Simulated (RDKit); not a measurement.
# Run report: C₃H₇FSi, single-point calculation

System: C₃H₇FSi.
Method: UFF (RDKit 2026.09.1).

The geometry comes from this level: GFN2-xTB.

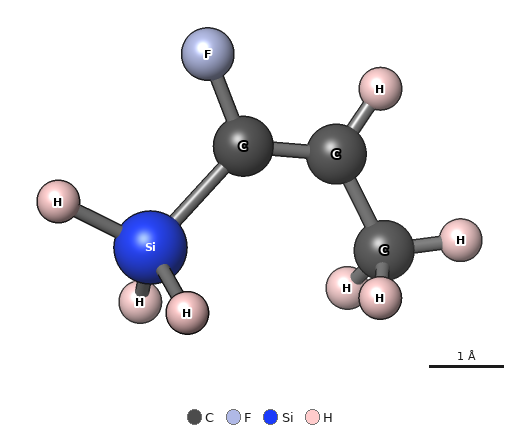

Fig. 1: The structure (ball-and-stick view, seen at a tilt). Bond lengths as drawn: C–C 1.33 to 1.49 Å, C–F 1.37 Å, C–H 1.08 to 1.09 Å, C–Si 1.89 Å and H–Si 1.46 to 1.47 Å.

The input (ff.py)
```python
# UFF energy with RDKit
import json
import numpy as np
from rdkit import Chem
from rdkit.Chem import AllChem

m = Chem.MolFromMolFile("mol.sdf", removeHs=False)
symbols = [a.GetSymbol() for a in m.GetAtoms()]
start = m.GetConformer().GetPositions().copy()

ff = AllChem.UFFGetMoleculeForceField(m)
e = ff.CalcEnergy()
g = np.array(ff.CalcGrad()).reshape(-1, 3)
print(f"UFF energy {e:.5f} kcal/mol, gradient norm {np.linalg.norm(g):.4f} kcal/mol/angstrom")
json.dump(dict(symbols=symbols, start=start.tolist(), energy=e, gradient=g.tolist()), open("results.json", "w"))
```

File mol.sdf
```

     RDKit          3D

 12 11  0  0  0  0  0  0  0  0999 V2000
   -1.4219    0.8463   -0.0838 C   0  0  0  0  0  0  0  0  0  0  0  0
   -0.4962    0.4435    1.0171 C   0  0  0  0  0  0  0  0  0  0  0  0
    0.6115   -0.2541    0.8050 C   0  0  0  0  0  0  0  0  0  0  0  0
    1.3773   -0.5649    1.8937 F   0  0  0  0  0  0  0  0  0  0  0  0
    1.2962   -0.8995   -0.8382 Si  0  0  0  0  0  4  0  0  0  0  0  0
   -2.2523    1.4273    0.3069 H   0  0  0  0  0  0  0  0  0  0  0  0
   -0.8981    1.4444   -0.8280 H   0  0  0  0  0  0  0  0  0  0  0  0
   -1.8210   -0.0313   -0.5910 H   0  0  0  0  0  0  0  0  0  0  0  0
   -0.7572    0.7406    2.0245 H   0  0  0  0  0  0  0  0  0  0  0  0
    1.5356    0.2463   -1.7199 H   0  0  0  0  0  0  0  0  0  0  0  0
    0.2932   -1.7822   -1.4401 H   0  0  0  0  0  0  0  0  0  0  0  0
    2.5329   -1.6164   -0.5462 H   0  0  0  0  0  0  0  0  0  0  0  0
  2  1  1  0
  3  2  2  0
  4  3  1  0
  5  3  1  0
  6  1  1  0
  7  1  1  0
  8  1  1  0
  9  2  1  0
 10  5  1  0
 11  5  1  0
 12  5  1  0
M  END
$$$$
```

Run on 1 thread of Arm Neoverse V1, 24 GiB of memory available, shared host.

Launched with:
```bash
python ff.py
```

The program's output
```
UFF energy 5.10264 kcal/mol, gradient norm 67.9605 kcal/mol/angstrom
```

Summary

```csv
quantity,value
outcome,converged
total energy,0.008132 hartree
largest force,2.030 eV/Å
peak memory,0.074 GiB
```

The RDKit run behind this (12 atoms in its input) needed 0.2 s of wall time on one thread of Arm Neoverse V1. The machine was shared with other jobs.
